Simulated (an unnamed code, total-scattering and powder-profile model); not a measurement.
# Local structure from G(r)

The sample is crystalline Li2AgO2. G(r) = 4πr[ρ(r) − ρ₀] is calculated in real space: each pair gives a Gaussian of variance (Ui + Uj)(1 − δ₂/r² + Qbroad²r²) and weight bi bj/⟨b⟩², damped by exp(−(Qdamp r)²/2) and cut at Qmax. Settings: neutron weights, Uiso Ag 0.0093, O 0.0142, Li 0.0182 Å², Qmax 35 Å⁻¹, Qdamp 0.006 Å⁻¹, Qbroad 0.02 Å⁻¹, δ₂ 2.5 Å², r up to 8.0 Å.

r (Å), G (Å⁻²) and a bar:
```
     0.90      -1.09 ##############
     1.05      -1.28 ##############
     1.20      -1.46 #############
     1.35      -1.64 #############
     1.50      -1.83 #############
     1.65      -2.10 ############
     1.80      -4.42 ########
     1.95      -9.06 
     2.10       2.73 #####################
     2.25       6.64 ############################
     2.40      -1.66 #############
     2.55      -3.93 #########
     2.70      -3.83 #########
     2.85      -0.52 ###############
     3.00       5.72 ##########################
     3.15       7.84 ##############################
     3.30       4.93 #########################
     3.45       3.35 ######################
     3.60      -1.59 #############
     3.75      -5.94 ######
     3.90      -7.52 ###
     4.05      -5.36 #######
     4.20       2.19 ####################
     4.35       6.29 ###########################
     4.50       3.29 ######################
     4.65       1.20 ##################
     4.80       0.64 #################
     4.95      -1.81 #############
     5.10      -2.48 ############
     5.25      -1.42 ##############
     5.40      -1.73 #############
     5.55      -3.25 ##########
     5.70      -5.23 #######
     5.85      -3.91 #########
     6.00       0.77 #################
     6.15       4.92 #########################
     6.30       6.34 ###########################
     6.45       1.99 ####################
     6.60      -1.77 #############
     6.75       0.17 ################
     6.90       3.05 #####################
     7.05       3.53 ######################
     7.20       2.88 #####################
     7.35       2.07 ####################
     7.50       0.14 ################
     7.65      -3.59 ##########
     7.80      -5.99 #####
     7.95      -0.79 ###############
```

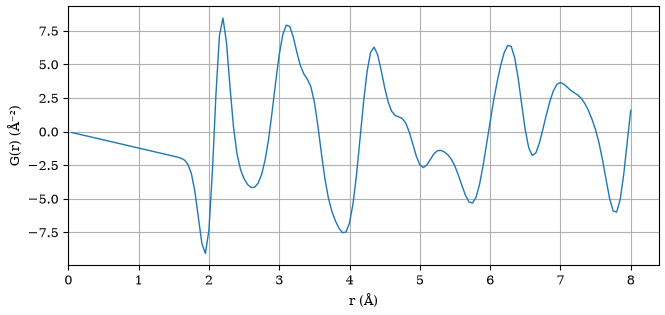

Q: Which pairs make the first peaks, at what distances and how many?

| maximum (Å) | G (Å⁻²) | heaviest pairs near it |
| --- | --- | --- |
| 2.19 | 8.5 | Ag–O 2.172 Å, 4 per Ag on average; O–Li 1.937 to 2.003 Å, 4 per O on average (negative weight) |
| 3.12 | 8.0 | O–O 3.114 to 3.174 Å, 4 per O on average; Ag–O 3.177 Å, 2 per Ag on average |

Weights bi bj/⟨b⟩² an atom pair: Ag–Ag 4.65, Ag–O 4.56, Ag–Li -1.49, O–O 4.47, O–Li -1.46, Li–Li 0.48.

Pairs of Li with the other elements have negative weight and lower G where they fall. Further pairs under 3.3 Å, not among the heaviest above: Li–Li 2.380 Å, 1 per Li; Li–Li 2.501 Å, 2 per Li; Ag–Li 2.587 Å, 2 per Ag; Ag–Li 2.918 Å, 4 per Ag; Ag–Ag 2.966 Å, 2 per Ag; O–O 2.966 Å, 2 per O.

Some elements scatter nearly alike (Ag and O), so their split among the neighbours comes from the model, not from G(r).

Below the shortest distance G follows −4πρ₀r with ρ₀ = 0.0968 Å⁻³, a slope of -1.216 Å⁻³. The cut at Qmax adds ripples of period 2π/Qmax = 0.18 Å.

The structure:

Space group C2/m (no. 12), a = 6.2884 Å, b = 2.9661 Å, c = 5.6668 Å, β = 102.19°.

| site | atom | x | y | z |
| --- | --- | --- | --- | --- |
| 2b | Ag | 0 | 1/2 | 0 |
| 4i | O | 0.8884 | 0 | 0.7213 |
| 4i | Li | 0.8285 | 0 | 0.3624 |

The structure is made up (other elements in a known structure type) and was relaxed with DFT (PBEsol) in that symmetry; it need not be stable.

Cost of the run (unnamed code, cell relaxation, PBEsol, Li2AgO2, 5 atoms, k-mesh 10×10×5, cutoff 420 eV): 20 s of wall time on 4 threads of Arm Neoverse V2, shared host.

[Logs are printed without paths, hosts, clocks, repeated set-up lines and the standing remarks that a program may print on its own settings, such as how far it seeks lower states.]

[A formula made up here can match a known compound.]
